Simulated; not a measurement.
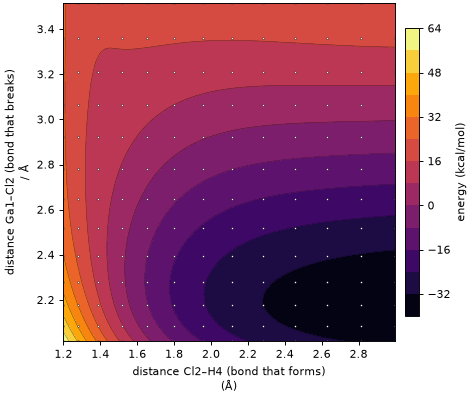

Energy landscape of the reacting system CH4ClGaO (fragments CH₄ClGaO where the first distance is long, CH₃GaO + ClH where the second is long). 
- First axis: distance Cl2–H4 (bond that forms). Second axis: distance Ga1–Cl2 (bond that breaks).
- Relaxed at each point: all other coordinates.
- The grid has 13 × 13 points.
- Points are written as (first, second).
- Energies are in kcal/mol, from a guessed transition structure relaxed with its forming and breaking bonds held.
- The reference is spin-restricted, so regions where a bond is pulled apart into radicals lie too high.
- Computed with RKS PBE-D4/def2-SVP.

The picture shows filled contours, dots at the grid points. Between grid points the surface is interpolated. 

> Summarise what can be read from the map.

The lowest grid point is at (2.997 Å, 2.176 Å), −39 kcal/mol from a guessed transition structure relaxed with its forming and breaking bonds held. It lies at the edge of the scanned range, so the true minimum may lie outside. The highest grid point, (1.197 Å, 2.016 Å), lies 101 kcal/mol above the lowest.

Time for the 169 points that were run: 18 min on 1 thread of Intel(R) Xeon(R) 6975P-C (Granite Rapids) (shared host).
